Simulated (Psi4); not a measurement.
# HF/6-311G(d,p) (sfX2C) run of CHBFO+ (SMILES [O+]#CBF)

Aim: the energy difference between two shapes of CHBFO+ at HF/6-311G** (sfX2C), from 2 runs. 

The results are computed with Psi4 1.11.

4 further runs of the same task are left out: 4 set aside as unsound or not needed.

### 1 The structure to begin with

CHBFO+ has 5 atoms, charge +1, and is taken as a singlet. As SMILES, `[O+]#CBF`. The shape is that of a GFN2-xTB optimisation.

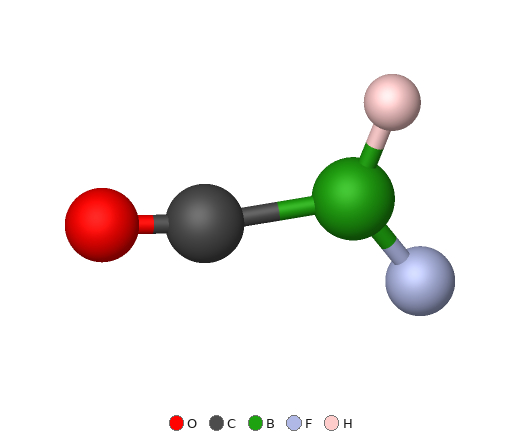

The structure, seen from a chosen angle (oxygen red, carbon dark grey, boron green, fluorine light blue, hydrogen pink).

### 2 A single-point energy at HF/6-311G(d,p) (sfX2C)

The input, chbfo.xyz:

```xyz
5
CHBFO
O      0.493970    -1.218080     1.588380
C      0.146750    -0.620160     0.729320
B     -0.132910     0.380610    -0.483230
F     -1.214410     0.281190    -1.136490
H      0.706590     1.176430    -0.697970
```

The input, calc.py:

```python
import psi4

psi4.set_memory('1600 MB')
psi4.set_num_threads(1)
psi4.core.set_output_file('run.log', False)

with open('chbfo.xyz') as f:
    atoms = ''.join(f.readlines()[2:])
mol = psi4.geometry('1 1\n' + atoms + 'no_reorient\nno_com')

psi4.set_options({
    'scf_type': 'pk',
    'relativistic': 'x2c',
})

result = psi4.energy("hf/6-311G**")
print(f'hf/6-311G** energy: {result:.10f} Eh')
```

Started as:

```sh
$ python calc.py
```

run.log:

```text
[...]
  Running in c1 symmetry.
[...]
  Nuclear repulsion =   88.964122946077723
[...]
  Multiplicity = 1
[...]
  Nalpha       = 14
  Nbeta        = 14
[...]
    Number of basis functions: 78
[...]
    WARNING: The X2C and Dirac Hamiltonians have substatially different eigenvalues!
             This is probably caused by the recontraction of the basis set.
[...]
   @RHF iter   1:  -237.30526648558819   -6.78028e-01   5.42778e-03 DIIS/ADIIS
[...]
   @RHF iter   8:  -237.38959813132749   -6.84977e-08   9.35306e-07 DIIS
[...]
    Orbital Energies [Eh]
    ---------------------
    Doubly Occupied:
       1A    -26.602991     2A    -21.018006     3A    -11.714910
       4A     -7.993357     5A     -1.907683     6A     -1.859745
       7A     -1.174017     8A     -1.078498     9A     -1.026392
      10A     -0.981833    11A     -0.961580    12A     -0.945783
      13A     -0.938303    14A     -0.807877
[...]
  @RHF Final Energy:  -237.38959813132749
   => Energetics <=
    Nuclear Repulsion Energy =             88.9641229460777225
    One-Electron Energy =                -494.6854804523902089
    Two-Electron Energy =                 168.3317593749849834
    Total Energy =                       -237.3895981313274888
[...]
 Multipole Moments:
 ------------------------------------------------------------------------------------
     Multipole            Electronic (a.u.)      Nuclear  (a.u.)        Total (a.u.)
 ------------------------------------------------------------------------------------
 L = 1.  Multiply by 2.5417464519 to convert [e a0] to [Debye]
 Dipole X            :         11.7576079          -11.4430287            0.3145792
 Dipole Y            :         14.4674191          -14.8445735           -0.3771544
 Dipole Z            :         -6.4755235            7.0683883            0.5928648
 Magnitude           :                                                    0.7698663
[...]
```

On the terminal:

```text
hf/6-311G** energy: -237.3895981313 Eh
```

Wall time 2.1 s (1 thread of INTEL XEON PLATINUM 8581C at 2.10GHz (Emerald Rapids), shared host); peak memory 0.26 GiB.

### 3 The distorted shape, same level

The input, chbfo.dat:

```
memory 1.6 GB

molecule molecule1 {
  1 1
  O      0.669534    -1.111666     1.660085
  C      0.246971    -0.626881     0.835195
  B     -0.067865     0.294271    -0.418188
  F     -1.220820     0.135593    -1.105999
  H      0.721199     1.051700    -0.781042
  no_reorient
  no_com
}

set {
  scf_type pk
  relativistic x2c
}

energy("hf/6-311G**")
```

Started as:

```sh
$ psi4 -i chbfo.dat -o chbfo.out -n 1
```

chbfo.out:

```text
[...]
  Running in c1 symmetry.
[...]
  Nuclear repulsion =   88.980670536145951
[...]
  Multiplicity = 1
[...]
  Nalpha       = 14
  Nbeta        = 14
[...]
    Number of basis functions: 78
[...]
    WARNING: The X2C and Dirac Hamiltonians have substatially different eigenvalues!
             This is probably caused by the recontraction of the basis set.
[...]
   @RHF iter   1:  -237.29180937834664   -6.25759e-01   5.40208e-03 DIIS/ADIIS
[...]
   @RHF iter   9:  -237.37521862846330   -1.01950e-08   2.35662e-07 DIIS
[...]
    Orbital Energies [Eh]
    ---------------------
    Doubly Occupied:
       1A    -26.579037     2A    -21.022509     3A    -11.704517
       4A     -8.000078     5A     -1.911526     6A     -1.858134
       7A     -1.171950     8A     -1.090069     9A     -1.003817
      10A     -0.996022    11A     -0.990782    12A     -0.932873
      13A     -0.906015    14A     -0.815805
[...]
  @RHF Final Energy:  -237.37521862846330
   => Energetics <=
    Nuclear Repulsion Energy =             88.9806705361459507
    One-Electron Energy =                -494.7455036120960017
    Two-Electron Energy =                 168.3896144474867356
    Total Energy =                       -237.3752186284633012
[...]
 Multipole Moments:
 ------------------------------------------------------------------------------------
     Multipole            Electronic (a.u.)      Nuclear  (a.u.)        Total (a.u.)
 ------------------------------------------------------------------------------------
 L = 1.  Multiply by 2.5417464519 to convert [e a0] to [Debye]
 Dipole X            :          7.7371968           -7.1193693            0.6178275
 Dipole Y            :         16.3633028          -16.8397690           -0.4764662
 Dipole Z            :         -9.3879186           10.3290106            0.9410920
 Magnitude           :                                                    1.2224504
[...]
```

It took 2.1 s on 1 thread of INTEL XEON PLATINUM 8581C at 2.10GHz (Emerald Rapids), shared host; peak memory 0.26 GiB.

### 4 Outcome

At HF/6-311G** (sfX2C):

| quantity | value |
| --- | --- |
| first shape: total energy | -237.38960 Eh |
| first shape: HOMO energy | -21.98 eV |
| first shape: LUMO energy | -6.54 eV |
| first shape: HOMO–LUMO gap | 15.45 eV |
| distorted shape: total energy | -237.37522 Eh |
| distorted shape: HOMO energy | -22.20 eV |
| distorted shape: LUMO energy | -6.49 eV |
| distorted shape: HOMO–LUMO gap | 15.71 eV |
| energy change with the atoms displaced | 0.391 eV |

In words: With the atoms displaced the energy rises by 0.39 eV (9.0 kcal/mol). The first shape isn't relaxed at this level, so the change isn't measured from a minimum.
